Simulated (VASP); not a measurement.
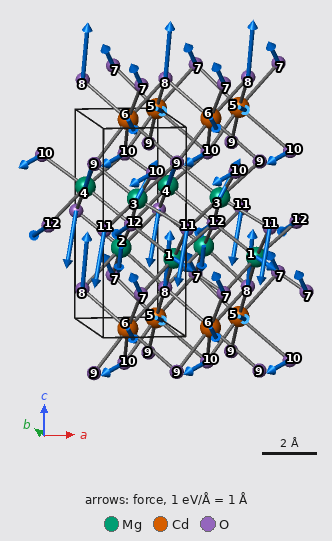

Starting geometry of crystalline Mg₂CdO₃ (a generated structure, set up in P1) with the computed forces as blue arrows. The picture is a ball-and-stick view of the cell of the calculation, reduced to other axes, repeated 2 × 1 × 1 with one cell outlined, seen slightly off an axis. Lengths and directions refer to the drawn axes.

The run lets cell and atoms move.

Theory: Kohn-Sham DFT of a periodic cell, PBE, VASP PAW PBE potentials, recommended (VASP).

Input file:
```
SYSTEM = Mg2CdO3
ALGO = Fast
EDIFF = 1E-5
EDIFFG = -0.03
ENCUT = 520
GGA = PE
IBRION = 2
ISIF = 3
ISMEAR = 0
ISYM = 0
KPAR = 4
LASPH = .TRUE.
LCHARG = .FALSE.
LREAL = Auto
LWAVE = .FALSE.
NELM = 80
NSW = 110
PREC = Normal
SIGMA = 0.05
```

Command:
```bash
cat potpaw_PBE.64/Mg/POTCAR potpaw_PBE.64/Cd/POTCAR potpaw_PBE.64/O/POTCAR > POTCAR
mpirun -np 4 vasp_std > vasp.out
```

**Is this structure relaxed? If not, where do the atoms go?**

It isn't relaxed: the largest force vector, on O8, is 2.41 eV/Å. The final displacements follow the starting forces only in part (cosine between the two patterns 0.84). The energy falls by 93.4 meV per atom in 15 geometry steps. The largest force component goes from 2.3 to 0.022 eV/Å. Pressure: 3.54 GPa at the start and 0.02 GPa at the end. O8 moves most relative to the cell: 0.21 Å along [1 −2 2]. By element the largest moves are O 0.21 Å, Mg 0.18 Å, Cd 0.15 Å. Cell: a 3.128 → 3.116 Å (−0.4 %), b 5.369 → 5.401 Å (+0.6 %), c 7.853 → 7.794 Å (−0.8 %), α 90.5° → 90.0°, β 90.6° → 90.0°, γ 90.5° → 90.0°. Volume −0.5 %. Some distances before and after: Mg4–O12 2.401 → 2.172 Å, Mg2–O7 2.363 → 2.138 Å, Mg4–O11 1.951 → 2.171 Å, Cd5–O8 2.157 → 2.365 Å. Among the angles between lasting bonds that change: Mg1–O12–Mg4 166.3° → 179.8°, Mg1–O8–Mg2 81.8° → 93.6°, O8–Cd6–O10 85.6° → 97.4°. Within 0.06 Å the space group is P1 at the start and P-3m1 at the end; at a tighter tolerance it can be lower.

Cost: the PBE cell relaxation behind this (12 atoms in its input) took 3 min of wall time on 4 MPI ranks of Intel Xeon 6975P-C (Granite Rapids). The host was shared with other jobs, which can slow a run.
